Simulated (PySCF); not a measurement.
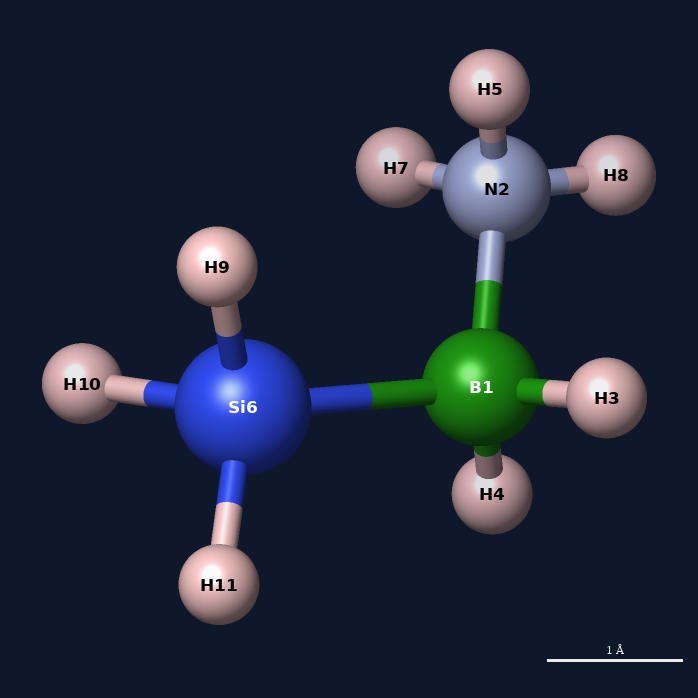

The atoms are numbered. The geometry was computed by an optimisation with PBE0-D4/def2-TZVP. No frequency run is at hand to confirm it as a minimum.

Give these bond angles: N2–B1–H3, N2–B1–Si6, H3–B1–Si6, B1–N2–H5, B1–N2–H7, B1–N2–H8, B1–Si6–H9, B1–Si6–H10, B1–Si6–H11.

```tsv
angle	degrees
N2–B1–H3	105.6
N2–B1–Si6	109.3
H3–B1–Si6	111.7
B1–N2–H5	111.3
B1–N2–H7	111.3
B1–N2–H8	110.7
B1–Si6–H9	113.5
B1–Si6–H10	113.7
B1–Si6–H11	112.7
```

A run of the PBE0-D4/def2-TZVP calculation behind this (11 atoms in its input) took 4.6 min on 4 threads of Arm Neoverse V1. The host was shared with other jobs.
